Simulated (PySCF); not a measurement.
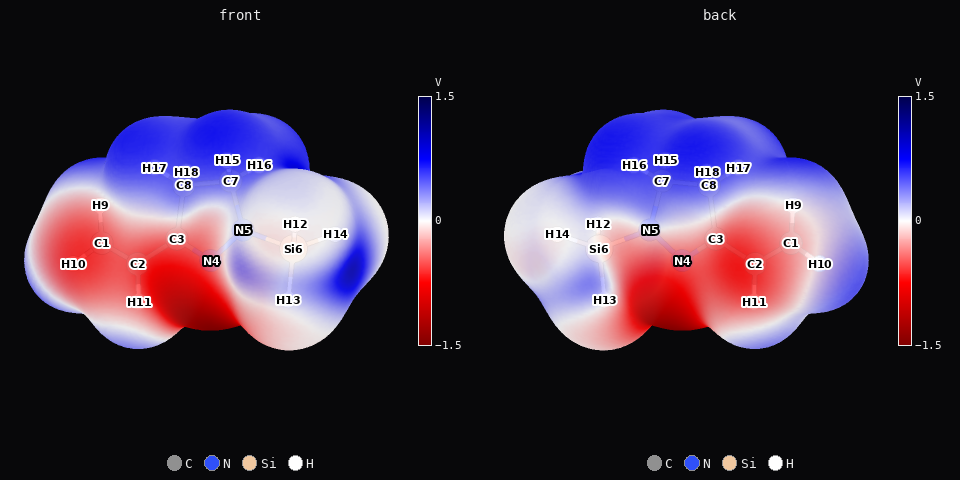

Figure. C$_{5}$H$_{10}$N$_{2}$Si (SMILES C=CC1=NN([SiH3])CC1). The electrostatic potential painted on the density surface at 0.001 e/bohr³, seen from the front and from behind; the colour scale runs from red (negative) to blue (positive).

Geometry: GFN2-xTB.

All numbers below come from wB97X-D/def2-SVPD, SCF density, gas phase in PySCF 2.14.0.

```xyz
18

C     3.2510    0.4660   -0.3733
C     2.0675    0.9799   -0.7051
C     0.8042    0.3588   -0.4355
N    -0.3106    0.8969   -0.7784
N    -1.3526    0.1369   -0.4193
Si   -2.9856    0.5782   -0.7801
C    -0.9155   -1.0891    0.2562
C     0.6120   -0.9744    0.2699
H     3.3429   -0.4794    0.1342
H     4.1696    0.9780   -0.6003
H     2.0002    1.9308   -1.2150
H    -3.7405    0.5868    0.4795
H    -2.8843    1.8855   -1.4049
H    -3.5701   -0.4422   -1.6611
H    -1.3491   -1.1236    1.2592
H    -1.2715   -1.9589   -0.3024
H     1.0235   -0.9433    1.2794
H     1.1003   -1.7805   -0.2793
```

Which sites attract a positive test charge, and which a negative one?

A positive charge is drawn to the negative regions and a negative charge to the positive ones. The most negative region (about −1.4 V) lies over N4, the most positive (about +0.9 V) over Si6. N4 is a likely acceptor of a hydrogen bond.

Time and hardware: the TDDFT wB97X-D/def2-SVPD run behind this (18 atoms in its input) needed 67 s (wall time) on one thread of Arm Neoverse V1, with a peak memory of 1.1 GiB. The host was shared, so the time is rough.
